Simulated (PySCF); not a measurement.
# C₇H₃F₃ (SMILES C#C/C=C/C#CC(F)(F)F): what the fields show

```xyz
13

C     4.1619   -0.1307    0.5954
C     3.0059   -0.1334    0.2648
C     1.6596   -0.1381   -0.1305
C     0.6504    0.0940    0.7244
C    -0.6908    0.0881    0.3245
C    -1.8482    0.0837   -0.0123
C    -3.2379    0.0785   -0.4250
F    -3.3757   -0.1794   -1.7374
F    -3.8420    1.2590   -0.2010
F    -3.9614   -0.8497    0.2259
H     5.1717   -0.1284    0.8807
H     1.4656   -0.3404   -1.1763
H     0.8364    0.2974    1.7705
```

Geometry: GFN2-xTB.

These are results of PySCF 2.14.0, PBE0/pcSseg-1, SCF density, gas phase, non-relativistic, not measurements.

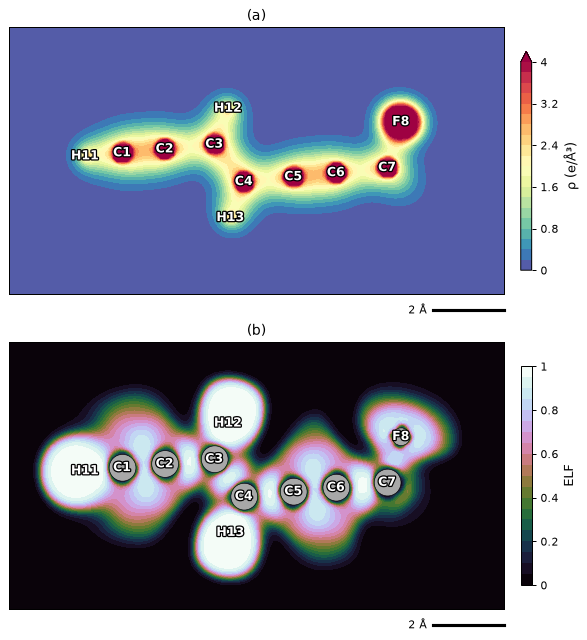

Figure 1. (a) total electron density; (b) electron localisation function on the plane of atoms C2, C3 and C4. Grey discs cover the atomic cores in the ELF map.

**Describe what can be read from this map.**

- The section cuts through C, F and H sites.
- C–C (1.20 Å): ρ is about 2.7 e/Å³ halfway; the ELF peaks at about 0.85 between the atoms; a short, multiple covalent bond.
- C–F (1.34 Å): ρ at the midpoint is about 2.3 e/Å³, with its minimum of 1.9 e/Å³ about 0.5 Å from C; the ELF peaks at about 0.85 between the atoms; a polar covalent bond.
- C–H (1.05 Å): ρ at the midpoint is about 2.1 e/Å³; the ELF climbs to about 1 towards the hydrogen, as it does in any bond to H; a covalent bond by its length.
- C–C (1.34 Å): ρ is about 2.2 e/Å³ halfway; the ELF peaks at about 0.95 between the atoms (a short, multiple covalent bond).
- The ELF also peaks beside F8, away from the bonds: lone-pair regions.

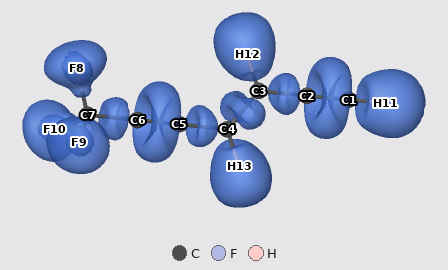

Figure 2. Isosurface of the ELF at 0.75 (blue), seen at a tilt. Only the valence region is drawn (cores and ρ < 0.01 e/Å³ removed).

**What do the ELF domains correspond to?**

The surface consists of six regions between bonded C–C atoms (shared pairs), three regions around hydrogen nuclei and three regions on F in which the atom's valence shell and bonds are merged.

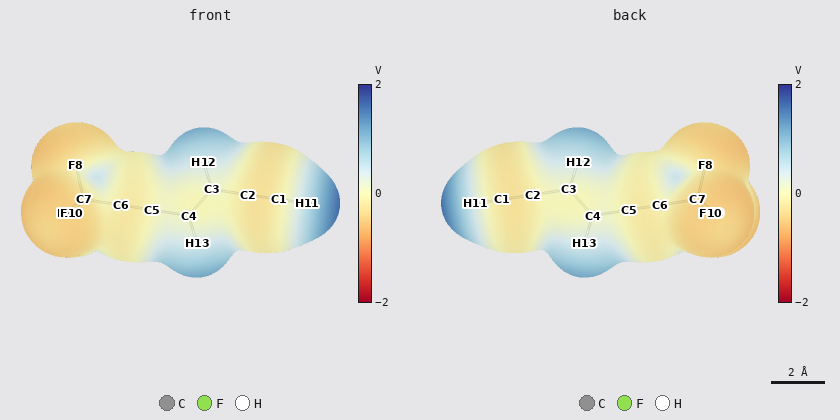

Figure 3. The molecular electrostatic potential painted on the density surface at 0.001 e/bohr³, seen from the front and from behind; red is negative and blue positive.

**Where is the surface potential most negative and most positive?**

The most negative region (about −0.6 V) lies over F8, F9 and F10, the most positive (about +1.5 V) over H11.

**How polar is the molecule by this calculation?**

Its dipole moment is 3.56 D.

The PBE0/pcSseg-1 NMR shielding run behind this (13 atoms in its input) took 22 s of wall time on one thread of Intel Xeon 6975P-C, with a peak memory of 0.81 GiB. The host was shared, so the time is rough.
